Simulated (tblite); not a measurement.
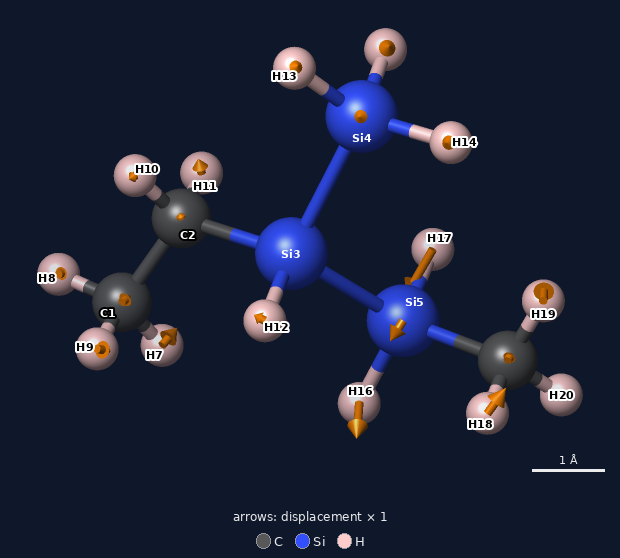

A relaxation of C3H14Si3. The starting structure is drawn; orange arrows show the displacements, at their true length. The two geometries are superimposed by the best rigid fit.

A ball-and-stick model, seen at a tilt.

Theory: GFN2-xTB geometry optimisation, gas phase in tblite 0.8.0. 

### Atoms of which element are displaced furthest, and by how much?

Hydrogen: up to 0.81 Å, against 0.34 Å for silicon.

### What did the optimiser do to the structure, and how much energy did it gain?

The atom that moves furthest after the best rigid fit is an H atom (0.81 Å). By element the largest moves are H 0.81 Å, Si 0.34 Å, C 0.20 Å. Some distances before and after: C–Si 1.838 → 1.900 Å, Si–Si 2.293 → 2.331 Å, C–Si 1.883 → 1.916 Å, H–Si 1.497 → 1.466 Å. Bond angles that change, for instance: Si–Si–Si 105.8° → 116.5°, Si–Si–H 109.0° → 115.5°, Si–Si–H 109.7° → 115.5°. Among other motions, groups turn about Si–Si by about 20°. After 152 geometry steps the energy has fallen by 4.96 kcal/mol.

Run time: the GFN2-xTB geometry optimisation behind this (20 atoms in its input) took 2.1 s of wall time on one thread of Arm Neoverse N1, with a peak memory of 0.18 GiB. The host was shared with other jobs.
